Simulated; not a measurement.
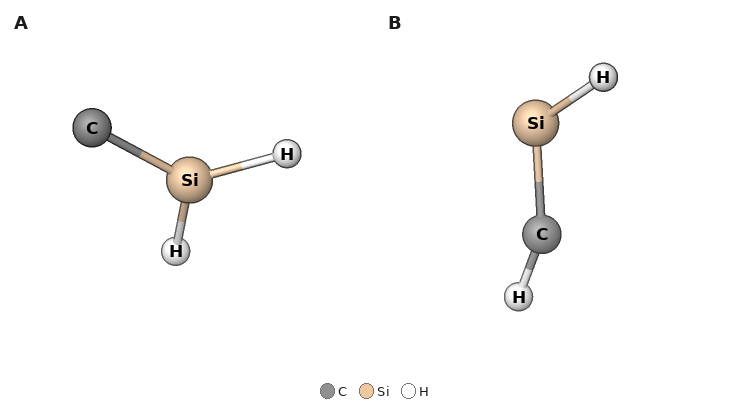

2 stationary structures of one formula. Geometries: PBE0-D4/def2-TZVP. Electronic energies: B3LYP-D4/def2-TZVPP, without zero-point energy. No frequency run is at hand to confirm each as a minimum.

> Which is lowest in energy, and by how much?

B is lowest (Cs); A lies 2.103 eV above it (C2v).

Give E(B) − E(A) in eV at these levels too: PBE-D4/def2-TZVPP; ωB97M-V/def2-TZVPP; B3LYP-D4/def2-TZVPP; r2SCAN-D4/def2-TZVPP; PBE0-D4/def2-TZVPP; PBE0-D4/def2-TZVP; RHF-CCSD(T) (frozen core)/def2-TZVPP.

```csv
level,E(B) − E(A) (eV)
PBE-D4/def2-TZVPP,−2.341
ωB97M-V/def2-TZVPP,−1.997
B3LYP-D4/def2-TZVPP,−2.103
r2SCAN-D4/def2-TZVPP,−2.300
PBE0-D4/def2-TZVPP,−2.191
PBE0-D4/def2-TZVP,−2.182
RHF-CCSD(T) (frozen core)/def2-TZVPP,−2.216
```

Run times: 14 timed runs behind this (inputs of 4 atoms) needed 0.45 to 4.1 s of wall time each (median 1.2 s), on 2 threads of Arm Neoverse V2. The hosts were shared, and the program was a development build.
